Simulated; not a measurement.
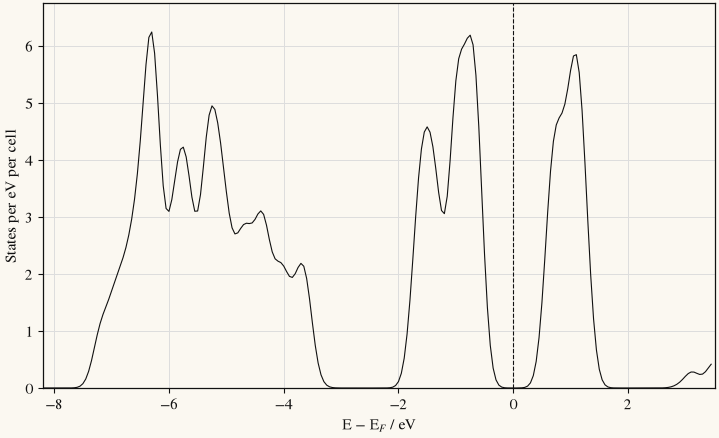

Density of states. Energies are counted from the Fermi level. The curve is built from the levels of the k mesh with Gaussians 0.3 eV wide, which also blur the band edges.

Structure: RuBrCl (slab), 3 atoms in the cell, 1T monolayer (Janus) type.

Computed with an electronic-structure code: DFT, PBE with spin-orbit coupling, plane waves, PAW, 12×12×1 k mesh.

Metal or insulator, going by the density of states?

There is a gap; over the k points computed it is 1.12 eV (direct among those points).

How wide is the upper valence band?

The upper group of valence states starts about 1.2 eV under the valence-band top (which lies at −0.6 eV on this axis), with a gap beneath it; it holds about 6 electrons a cell.

The run behind this (3 atoms in its input) took 33 s of wall time on 4 threads of Arm Neoverse V1, with a peak memory of 1.5 GiB. The host was shared, so the time is rough. The program was a development build.
